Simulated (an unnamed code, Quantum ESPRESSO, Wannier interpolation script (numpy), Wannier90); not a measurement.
# 2H PtSeTe monolayer in the unnamed code and in Quantum ESPRESSO with Wannier90, part 2 of 3

The same cell of 2H PtSeTe monolayer goes through two programs. Which numbers are robust?

unnamed code, and Quantum ESPRESSO with Wannier90; PBE, plane waves, spinors with spin–orbit coupling; Wannier interpolation.

So far. Step 5 (Topological invariants): The lowest 50 bands and the next ones touch, or come too close for this mesh to tell, so no index of the whole zone is read. Step 6 (Overlaps and projections): The run wrote the overlaps, projections and energies for the next step.

### 7. Interpolation on dense meshes

Level of this step: Wannier interpolation of PBE plane-wave DFT on spinors with spin-orbit coupling, norm-conserving fully relativistic potentials; rigid bands, intrinsic parts (Wannier interpolation script (numpy)).

The spin Berry curvature peaks sharply where spin–orbit coupling splits states near the Fermi energy, so the sum is repeated on finer meshes, and a temperature smooths the occupation step.

A script picks the subspace from the projections, lowers the spread by a short descent, and takes spin and orbital operators from the orthonormalised projections. Pairs of states closer than 0.02 eV are damped in the spin and orbital sums (the key broadening serves the optics alone). Meshes are rounded to multiples of the Wannier mesh, and the results are averaged over the point group, which imposes its zeros and equalities. The tops of the windows are set anew from the energies on the Wannier mesh. The cell holds 16.4 Å along the normal, vacuum included. Logs give S/cm of that cell; tables and results give the sheet's conductance, and components with a current or field along the normal have no meaning.

Input file berry.in:

```
seed = w
model = projections
fermi_energy = 1.62175
temperature = 100
threads = 4
electrons = 22
meshes = 48 48 1  108 108 1  160 160 1
reduce_mesh = true
outer_window = -12.95 11.56
frozen_window = -12.95 3.91
subspace_iterations = 15
spread_steps = 150
start = atomic
broadening = 0.1
plane = -0.5 -0.5 -0.0  1 0 0  0 1 0
plane_points = 61
node_window = 0.2
node_mesh = 14
bands_file = bands.tsv
path = 0 0 0  0.5 -0 0  0.33333333 0.33333333 0  0 0 0
check_window = 1.5
```

Command:

```
$ python berry.py berry.in
```

Output:

```text
Wannier interpolation of Berry-phase quantities

 bands 80, functions 28, k-points 16 (4 4 1), neighbours 8
 states in the outer window: 46 to 51; frozen: 26 to 26
 subspace: Omega_I = 35.3337 A^2 after 15 iterations; least singular value of the projections 4.58e-01; spread descent 150 steps; share on the trial orbitals 0.9888
 total spread 42.1166 A^2
   n      centre (A)                     spread (A^2)
   1   -0.0001    0.0085    8.4539     2.8221
   2    0.0004    0.0088    8.4535     2.8235
   3   -0.0005    0.0031    8.2177     1.0589
   4    0.0005    0.0031    8.2177     1.0588
   5    0.0006   -0.0071    8.2207     1.0850
   6   -0.0004   -0.0071    8.2207     1.0851
[...]
sums are averaged over 12 operations of the point group (6 with time reversal)
 Fermi level of the model for 22 electrons at 100 K: 1.6819 eV (+60 meV from the typed one)

 bands on the path within 1.5 eV of the Fermi level: miss against the run's own, r.m.s. 28.7 meV, largest 115 meV (629 levels)
 model ready after 4 s

 anomalous Hall conductivity at the Fermi level (S/cm)
   mesh            T = 0: yz          zx          xy    |  T: yz          zx          xy       seconds   points summed
   48   48    1          0.0         0.0         0.0  |         0.0         0.0         0.0       1.5      2304
  108  108    1          0.0         0.0         0.0  |         0.0         0.0         0.0       0.7      1200
  160  160    1          0.0         0.0         0.0  |         0.0         0.0         0.0       1.5      2464
 mesh 48 48 1: spin Hall z:xy x:yz y:zx      64.3     -22.3     -19.4; orbital     747.4    -146.4      32.9; Nernst   0.000   0.000   0.000
 mesh 108 108 1: spin Hall z:xy x:yz y:zx       3.3     -20.9     -20.1; orbital     764.0    -147.5      11.4; Nernst   0.000   0.000   0.000
 mesh 160 160 1: spin Hall z:xy x:yz y:zx      14.4     -21.4     -19.4; orbital     763.0    -147.6      13.2; Nernst   0.000   0.000   0.000
 largest part removed by the averaging on the shifted mesh 48 48 1 (noise of model and mesh): ahc 6, shc 34, ohc 40

 at the Fermi level, T = 100 K: states below 22.000, density of states 2.189 /eV a cell
[...]
plasma energies xx yy zz (eV):    2.127    2.127    0.000
[...]
spin Hall conductivity ((hbar/e) S/cm); rows current, columns field
   x        75.6        0.0        0.0
             0.0      -75.6      -21.4
             0.0       19.4        0.0
   y         0.0      -75.6       21.4
           -75.6        0.0        0.0
           -19.4        0.0        0.0
   z         0.0       14.4        0.0
           -14.4        0.0        0.0
             0.0        0.0        0.0
 orbital (atom-centred) Hall conductivity ((hbar/e) S/cm); rows current, columns field
   x        21.9        0.0        0.0
             0.0      -21.9     -147.6
             0.0      -13.2        0.0
   y         0.0      -21.9      147.6
           -21.9        0.0        0.0
            13.2        0.0        0.0
   z         0.0      763.0        0.0
          -763.0        0.0        0.0
             0.0        0.0        0.0
 Berry curvature dipole D_ab:   0.0000  -0.0168   0.0000   0.0168   0.0000   0.0000   0.0000   0.0000   0.0000

[...]
curvature map on 61 x 61 points: largest |Omega| x y z (A^2)       43.2       41.3      663.3

 touching points of neighbouring bands within 0.2 eV: 1 found (0 s; the search isn't exhaustive)
    k (fractional)              lower band  E-EF (eV)  Chern number
   0.0000   0.0000   0.0000       19       0.165 line or unresolved

 done after 10 s
```

Wall time 10 s (4 threads of Intel Xeon Platinum 8259CL at 2.50GHz (Skylake/Cascade Lake), shared host); peak memory 0.13 GiB; 22 s of CPU time.

Counting electrons on the dense mesh moves the Fermi energy by +60 meV from the typed one; the mesh and smearing of the self-consistent run and the miss of the model all enter. All sums of the script use the moved value.

The model follows the run's bands within 1.5 eV of the Fermi energy to 29 meV r.m.s. and 115 meV at worst, inside the 50 and 400 meV that were set as limits.

On the meshes from coarse to fine the spin Hall component z:xy at 100 K reads 0.273, 0.014 and 0.061 (hbar/e) e²/h. The value is small, and the last step changes it by about 0.05.

T = 100 K, mesh [160, 160, 1]. Spin Hall conductivity, z:xy against shift of the Fermi energy, zero at the neutral filling:

| shift of the Fermi energy (eV) | spin Hall conductivity, z:xy ((hbar/e) e²/h) |
| --- | --- |
| -1.4 | 0.332 |
| -1.2 | 0.216 |
| -1.0 | 0.185 |
| -0.8 | 0.322 |
| -0.6 | 0.124 |
| -0.4 | 0.207 |
| -0.2 | 0.686 |
| 0.0 | 0.0610 |
| 0.2 | 0.847 |
| 0.4 | 0.748 |
| 0.6 | 1.03 |
| 0.8 | 1.47 |
| 1.0 | 2.69 |
| 1.2 | 0.452 |
| 1.4 | -0.041 |

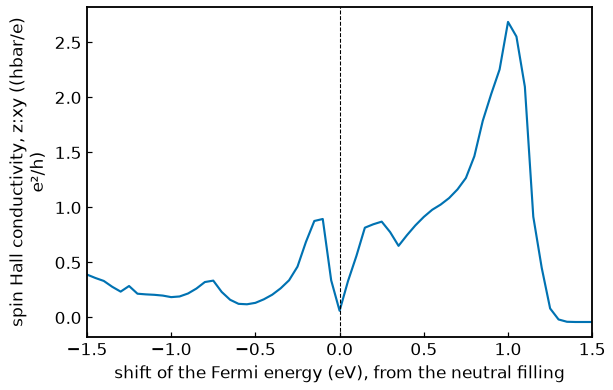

Spin Hall conductivity, z:xy against shift of the Fermi energy.

### 8. Self-consistent run, Quantum ESPRESSO

The second program starts from the same cell.

Input file scf.in:

```
&control
  calculation = 'scf', prefix = 'w', outdir = './tmp', pseudo_dir = './pseudo'
/
&system
  ibrav = 0, nat = 3, ntyp = 3
  ecutwfc = 73
  occupations = 'smearing', smearing = 'fd', degauss = 0.003675
  nbnd = 59
  noncolin = .true., lspinorb = .true.
/
&electrons
  conv_thr = 1e-09, mixing_beta = 0.4, mixing_mode = 'plain', electron_maxstep = 100
/
CELL_PARAMETERS angstrom
 3.80165575 0.00000000 0.00000000
 -1.90082787 3.29233045 0.00000000
 0.00000000 0.00000000 16.43000000
ATOMIC_SPECIES
 Pt 1.0 Pt.upf
 Se 1.0 Se.upf
 Te 1.0 Te.upf
ATOMIC_POSITIONS crystal
 Pt -0.00000000 -0.00000000 0.50136419
 Se 0.33333333 0.66666667 0.58976063
 Te 0.33333333 0.66666667 0.40887518
K_POINTS automatic
 6 6 1 0 0 0
```

Command:

```
$ OMP_NUM_THREADS=1 mpirun -n 4 pw.x -nk 4 -in scf.in > scf.out
```

Output:

```text
[excerpt: banner, timings and solver notes left out]
Program PWSCF v.7.5 starts
     bravais-lattice index     =            0
     lattice parameter (alat)  =       7.1841  a.u.
     unit-cell volume          =    1387.7472 (a.u.)^3
     number of atoms/cell      =            3
     number of atomic types    =            3
     number of electrons       =        50.00
     number of Kohn-Sham states=           59
[...]
Called by electrons:
     Called by c_bands:
     Called by *egterg:
     Called by h_psi:
     General routines
     Parallel routines
=------------------------------------------------------------------------------=
   JOB DONE.
=------------------------------------------------------------------------------=
=------------------------------------------------------------------------------=
   JOB DONE.
=------------------------------------------------------------------------------=
[key lines of the parts left out:]
!    total energy              =    -713.67114220 Ry
the Fermi energy is     1.6193 ev
convergence has been achieved in  11 iterations
```

This step gave:

```
Fermi energy : 1.619 eV
```

The run, held to time reversal, converged; its Fermi energy lies at 1.62 eV on this program's zero.

### 9. Non-self-consistent run

This interface needs every point of a uniform mesh, without symmetry, and many empty states for the outer window.

Input file nscf.in:

```
&control
  calculation = 'nscf', prefix = 'w', outdir = './tmp', pseudo_dir = './pseudo', verbosity = 'low'
/
&system
  ibrav = 0, nat = 3, ntyp = 3
  ecutwfc = 73
  occupations = 'smearing', smearing = 'fd', degauss = 0.003675
  nbnd = 122
  noncolin = .true., lspinorb = .true.
  nosym = .true., noinv = .true.
/
&electrons
  conv_thr = 1e-09, mixing_beta = 0.4, mixing_mode = 'plain', electron_maxstep = 100, diago_full_acc = .true.
/
CELL_PARAMETERS angstrom
 3.80165575 0.00000000 0.00000000
 -1.90082787 3.29233045 0.00000000
 0.00000000 0.00000000 16.43000000
ATOMIC_SPECIES
 Pt 1.0 Pt.upf
 Se 1.0 Se.upf
 Te 1.0 Te.upf
ATOMIC_POSITIONS crystal
 Pt -0.00000000 -0.00000000 0.50136419
 Se 0.33333333 0.66666667 0.58976063
 Te 0.33333333 0.66666667 0.40887518
K_POINTS crystal
16
 0.0000000000 0.0000000000 0.0000000000 0.06250000
 0.0000000000 0.2500000000 0.0000000000 0.06250000
 0.0000000000 0.5000000000 0.0000000000 0.06250000
 ... (the rest of the uniform mesh)
```

Command:

```
$ OMP_NUM_THREADS=1 mpirun -n 4 pw.x -nk 4 -in nscf.in > nscf.out
```

Output:

```text
[excerpt: banner, timings and solver notes left out]
[banner, memory and clock lines left out]
     bravais-lattice index     =            0
     lattice parameter (alat)  =       7.1841  a.u.
     unit-cell volume          =    1387.7472 (a.u.)^3
     number of atoms/cell      =            3
     number of atomic types    =            3
     number of electrons       =        50.00
     number of Kohn-Sham states=          122
     kinetic-energy cutoff     =      73.0000  Ry
     charge density cutoff     =     292.0000  Ry
[...]
13.3704  13.3791  13.5084  13.5156  14.6990  14.8796  15.1869  15.2355
    15.5730  15.8047  16.2603  16.3521  16.4000  16.4743  16.6078  16.6673
    16.8720  16.9261  17.2147  17.2554  17.3233  17.3602  17.7924  17.8773
    18.2012  18.3237  19.3941  19.4632  19.5893  19.6136  19.6951  19.7355
    20.3608  20.3728
     the Fermi energy is     1.6690 ev
     (compare with:     1.6193 eV, computed in scf)
     XML data file, pseudopotentials, collected wavefunctions
```

### 10. Overlaps, projections and spin matrices

Overlaps between neighbouring points give spreads and the position operator; the spin matrices serve the spin current.

Input file pw2wan.in:

```
&inputpp
  outdir = './tmp', prefix = 'w', seedname = 'w'
  write_mmn = .true., write_amn = .true., write_spn = .true., spn_formatted = .true.
/
```

Command:

```
$ OMP_NUM_THREADS=1 mpirun -n 4 pw2wannier90.x -in pw2wan.in > pw2wannier90.out
```

Output:

```text
[excerpt: banner, timings and solver notes left out]
[banner, memory and clock lines left out]
     Reading nscf_save data
     ./tmp/w.save/
     IMPORTANT: XC functional enforced from input :
     Exchange-correlation= PBE
                           (   1   4   3   4   0   0   0)
     Any further DFT definition will be discarded
     Please, verify this is what you really want
     Reading collected, re-writing distributed wavefunctions
      Spin CASE ( non-collinear )
  Wannier mode is: standalone
  -----------------
  *** Reading nnkp
  -----------------
[...]
0.000000    0.000000    2.166778  2  1  1    1.000000
[... cut ...]
  *** Compute  A projections
  Number of local k points =       16
  AMN calculated
  ---------------
  *** Compute  M
  ---------------
  Number of local k points =       16
  MMN calculated
  ------------------
  *** Compute  Spin
  ------------------
  Number of local k points =       16
  SPIN calculated
  *** Orbital terms are not computed
  *** SHC terms are not computed
  ----------------
  *** Write bands
  ----------------
  *** Plot info is not printed
  *** Parity info is not printed
  ------------
  *** Stop pp
  ------------
     Internal routines:
     Internal routines:
```

### 11. Wannier90

The subspace is chosen for smoothness across the zone with the frozen states kept; with no localisation steps the functions are the projections of the trial orbitals on that subspace.

Input file w.win:

```
num_wann = 28
num_bands = 94
exclude_bands = 1-28
dis_win_max = 19.18
dis_froz_max = 3.91
dis_num_iter = 40
dis_conv_tol = 1e-7
dis_mix_ratio = 0.8
num_iter = 0
conv_tol = 1e-6
conv_window = 4
num_print_cycles = 50
guiding_centres = true
spinors = true
spn_formatted = true
write_u_matrices = true
begin projections
f=-0.000000,-0.000000,0.501364:s;d
f=0.333333,0.666667,0.589761:s;p
f=0.333333,0.666667,0.408875:s;p
end projections
begin unit_cell_cart
ang
 3.80165575 0.00000000 0.00000000
 -1.90082787 3.29233045 0.00000000
 0.00000000 0.00000000 16.43000000
end unit_cell_cart
begin atoms_frac
Pt -0.00000000 -0.00000000 0.50136419
Se 0.33333333 0.66666667 0.58976063
Te 0.33333333 0.66666667 0.40887518
end atoms_frac
mp_grid = 4 4 1
begin kpoints
 0.0000000000 0.0000000000 0.0000000000
 0.0000000000 0.2500000000 0.0000000000
 0.0000000000 0.5000000000 0.0000000000
 ... (the rest of the uniform mesh)
end kpoints
```

Command:

```
$ OMP_NUM_THREADS=1 mpirun -n 4 wannier90.x w > wannier90.out
```

Output:

```text
[excerpt: banners, tables of k-points and intermediate centres left out]
                                    SYSTEM
                                    ------
                              Lattice Vectors (Ang)
                    a_1     3.801656   0.000000   0.000000
                    a_2    -1.900828   3.292330   0.000000
                    a_3     0.000000   0.000000  16.430000
                   Unit Cell Volume:     205.64292  (Ang^3)
                        Reciprocal-Space Vectors (Ang^-1)
                    b_1     1.652750   0.954215  -0.000000
[...]
 All done: wannier90 exiting
```

Wannier90's subspace iteration was stopped at its cap, which is common practice; the check of the interpolation is the first test of the model.

Read from the output:

- gauge-invariant spread: 33.78 Å²
- diagonal spread: 0.02623 Å²
- off-diagonal spread: 11.69 Å²
- total spread: 45.49 Å²

Interpolated by postw90 (geninterp) along a path through the zone, the model misses the run's bands near the Fermi energy by 24 meV r.m.s. (99 meV at most).

(Continued in part 3 of 3.)

[Logs and program files are shortened in this print: banners, set-up blocks, solver, clock and traceback lines can be left out without a mark of their own.]

[Logs are printed without paths, hosts, clocks, repeated set-up lines and the standing remarks that a program may print on its own settings, such as how far it seeks lower states.]

[Hosts, paths, dates, database ids (printed as entryN), source tags and the programs' standing remarks are cut or masked in the printed files.]

[Where a cell is said to come from a database of computed structures, the database is the Materials Project.]

[Lattice constants of own cells that a recipe calls measured were typed without a cited source.]
